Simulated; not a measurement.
# Calculations on CHO$_{2}$

Part 1: Relaxation

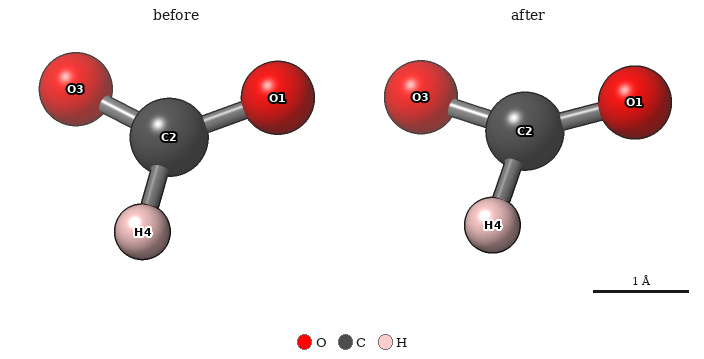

The structure of CHO$_{2}$ (multiplicity 2) before (left) and after (right) a relaxation, at one scale.

A ball-and-stick model, seen at a tilt.

The run was meant to prepare an end point of a later path (hydrogen shift) calculation, from a guessed geometry; whether the relaxed structure still is that end point isn't judged here.

Theory: UKS PBE0-D4/cc-pVDZ. Settings: collinear spin; force threshold 0.02 eV/Å; at most 50 steps.

Question: Summarise the run.

Answer: After 12 accepted moves (13 points after the start) the energy has fallen by 0.253 eV. The largest force component goes from 3.5 to 0.011 eV/Å. The line search rejected the trial step at point 8 of the run, counted from 0. O3 moves most after the best rigid fit: 0.12 Å. Largest moves by element: O 0.12 Å, H 0.09 Å, C 0.08 Å. Among the contacts that change: O1–C2 1.218 → 1.201 Å, C2–O3 1.232 → 1.249 Å. Among the angles between lasting bonds that change: O1–C2–O3 128.3° → 143.6°, O3–C2–H4 111.4° → 99.2°, O1–C2–H4 120.3° → 117.2°.

Part 2: Relaxation

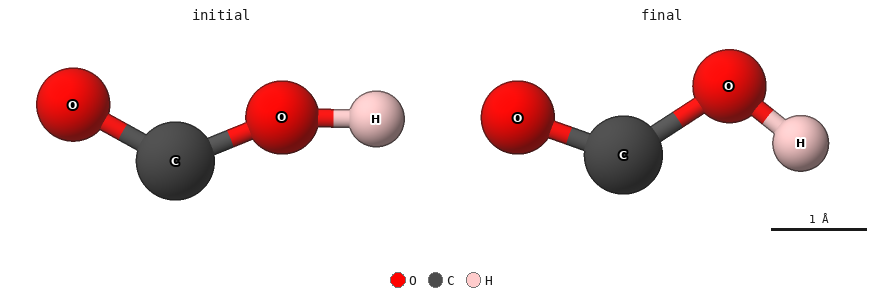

The structure of CHO2 (multiplicity 2) before (left) and after (right) a relaxation, at one scale.

Style: ball-and-stick. Shown at a tilt.

The run was meant to prepare an end point of a later path (hydrogen shift) calculation, from a guessed geometry; whether the relaxed structure still is that end point isn't judged here.

These are results of UKS PBE0-D4/cc-pVDZ, not measurements. Set-up: collinear spin; force threshold 0.02 eV/Å; at most 50 steps.

Question: Describe what moved and what it gained.

Answer: The energy falls by 29.9 kcal/mol in 7 geometry steps. Largest force component: 6.8 eV/Å at the start, 0.011 eV/Å at the end. The largest move after the best rigid fit is that of an O atom, 0.34 Å. Largest moves by element: O 0.34 Å, H 0.31 Å, C 0.10 Å. Among the contacts that change: C–O 1.218 → 1.337 Å, C–O 1.232 → 1.182 Å, H–O 0.990 → 0.968 Å. Bond angles that change, for instance: C–O–H 156.6° → 107.4°. The run took 12 s on 1 thread of Arm Neoverse V2, with other jobs on the host, peak memory 0.11 GiB.

Part 3: Path

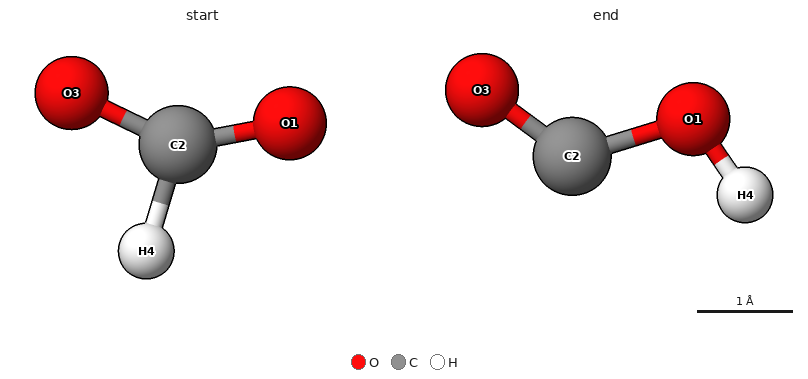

The two relaxed end points of a path for CHO2 (multiplicity 2). Style: ball-and-stick. Shown face on.

Method: UKS PBE0-D4/cc-pVDZ.

Settings: 7 movable images; climbing image; force threshold 0.05 eV/Å; iteration limit 60.

Start:
```xyz
4

O    -1.1602    0.0051    0.5249
C    -0.0508   -0.0696    0.0697
O     1.0109   -0.7254    0.1129
H     0.2557    0.7297   -0.7279
```

End:
```xyz
4

O    -0.6879    0.3010    0.0626
C     0.5288   -0.2390   -0.0614
O     0.9461   -1.1812    0.5167
H    -0.7315    1.0590   -0.5382
```

> Predict the minimum-energy path and its barrier.

The highest point, image 4, lies 23.7 kcal/mol above the start and 35.0 kcal/mol above the end; the end is at −11.3 kcal/mol relative to the start. A hydrogen atom shifts from one atom to another. Breaking: C2–H4 (1.17 → 1.32 at the top → 1.87 Å). Forming: O1–H4 (2.02 → 1.23 at the top → 0.97 Å). The band converged in 20 iterations, with a climbing image at the top. At the top, the vibrational analysis gives one imaginary mode (1852i cm⁻¹), as a transition state must have.

Energies of the converged images:

```csv
image,path (Å),E (kcal/mol)
0,0.00,0.0
1,0.22,0.0
2,0.43,3.3
3,0.65,14.4
4,0.87,23.7
5,1.05,15.1
6,1.23,1.2
7,1.41,-8.1
8,1.59,-11.3
```

The geometry at the top of the path:

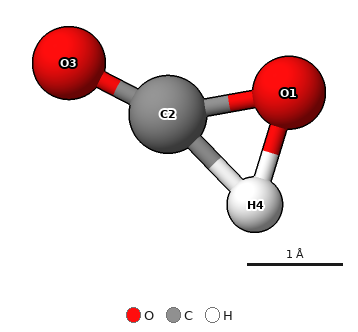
